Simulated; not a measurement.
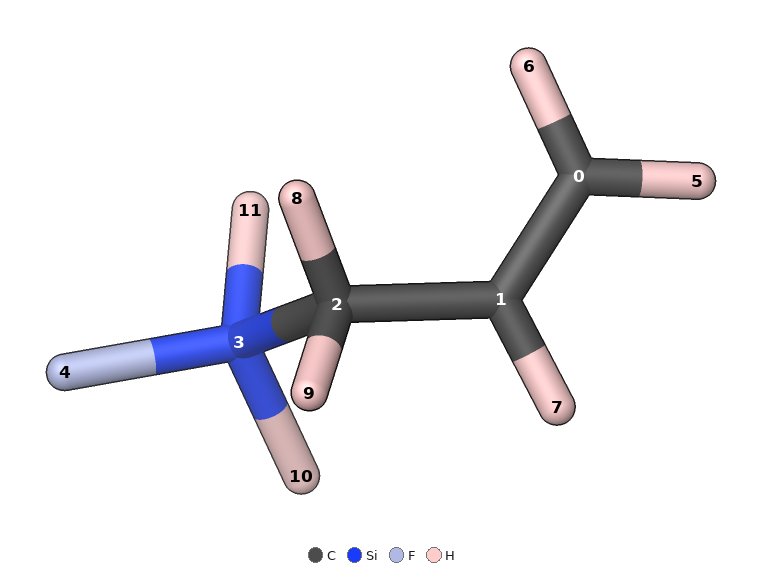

The picture shows the input geometry. Atoms are numbered from 0, in the order of the input.

Input file:

```yaml
crystal:
  periodic: [false, false, false]
  atoms:
    - {symbol: C, position_ang: [0.141679, 1.869706, 0.641176]}
    - {symbol: C, position_ang: [0.374823, 0.994487, -0.329761]}
    - {symbol: C, position_ang: [0.780689, -0.427098, -0.128392]}
    - {symbol: Si, position_ang: [-0.762605, -1.481131, -0.196742]}
    - {symbol: F, position_ang: [-0.371791, -3.037039, -0.203702]}
    - {symbol: H, position_ang: [-0.187288, 2.878490, 0.423149]}
    - {symbol: H, position_ang: [0.280410, 1.610570, 1.686366]}
    - {symbol: H, position_ang: [0.215295, 1.304041, -1.360478]}
    - {symbol: H, position_ang: [1.260599, -0.571758, 0.843660]}
    - {symbol: H, position_ang: [1.478400, -0.759899, -0.902520]}
    - {symbol: H, position_ang: [-1.529311, -1.205079, -1.437125]}
    - {symbol: H, position_ang: [-1.603902, -1.230489, 0.998267]}
basis:
  gaussian: {orbitals: def2-SVP}
hamiltonian: {xc: {name: PBE}, dispersion: d3bjatm}
md: {timestep: 0.5 fs, n_steps: 20, ensemble: nvt_nose_hoover, temperature: 500, initial_velocities: maxwell_boltzmann, seed: 69}
```

It was started with:

```sh
dft run in.yaml --threads 2 --pin off --events-out ev --progress --plain --max-ram 22528MiB --backend cpu
```

Output (its end):

```
mean field -13801.94679201 eV, -507.2121893107 hartree, gradient 1.4e-5 eV, S^2 0.000000; 1 other end points of the search recorded, 0 dependent functions left out
the calculation of the forces begins
reference -13801.94682749 eV, -507.2121906145 hartree; 24, 24 occupied and 85, 85 virtual orbitals, 1224 factors
md step    20: t =    10.00 fs  T =   257.9 K  F+E_penalty+E_count = -13802.19757566 eV  E_kin = 0.333367 eV  conserved = -13801.86521581 eV  (30 SCF iters)
Total energy: -13802.19761114 eV, -507.2214067439 hartree
Atom 0 at     0.081850     1.795587     0.673075 Å, force     0.681927     0.010569    -2.053519 eV/Å
Atom 1 at     0.354689     0.953201    -0.373138 Å, force     0.024850     1.278793     0.501276 eV/Å
Atom 2 at     0.868740    -0.391468    -0.121397 Å, force    -1.737193    -1.341795     0.665707 eV/Å
Atom 3 at    -0.766684    -1.444970    -0.211662 Å, force    -0.341672     0.476825     1.245836 eV/Å
Atom 4 at    -0.377661    -3.032207    -0.185034 Å, force     0.039599    -0.408732    -0.067933 eV/Å
Atom 5 at    -0.079097     2.847956     0.467821 Å, force    -0.690586     0.550024    -0.071237 eV/Å
Atom 6 at     0.361278     1.565205     1.687846 Å, force     0.075796    -0.470450     0.793598 eV/Å
Atom 7 at     0.173868     1.214134    -1.462418 Å, force     0.075056     0.115555     0.989198 eV/Å
Atom 8 at     1.330634    -0.565944     0.873801 Å, force    -0.134134     0.158988    -0.053299 eV/Å
Atom 9 at     1.498844    -0.817677    -0.867375 Å, force     1.047618    -0.336512    -1.199974 eV/Å
Atom 10 at    -1.650661    -1.225776    -1.435091 Å, force     0.401691     0.131814     0.242498 eV/Å
Atom 11 at    -1.592739    -1.140039     1.103998 Å, force     0.557049    -0.165078    -0.992151 eV/Å
Dipole moment:     0.138890     0.267883    -0.079674 e Å
```

The calculation finished and met its thresholds.

The calculation behind this (12 atoms in its input) took 29 s of wall time on 2 threads of AMD EPYC 7R13. The host was shared, and the program was a development build.
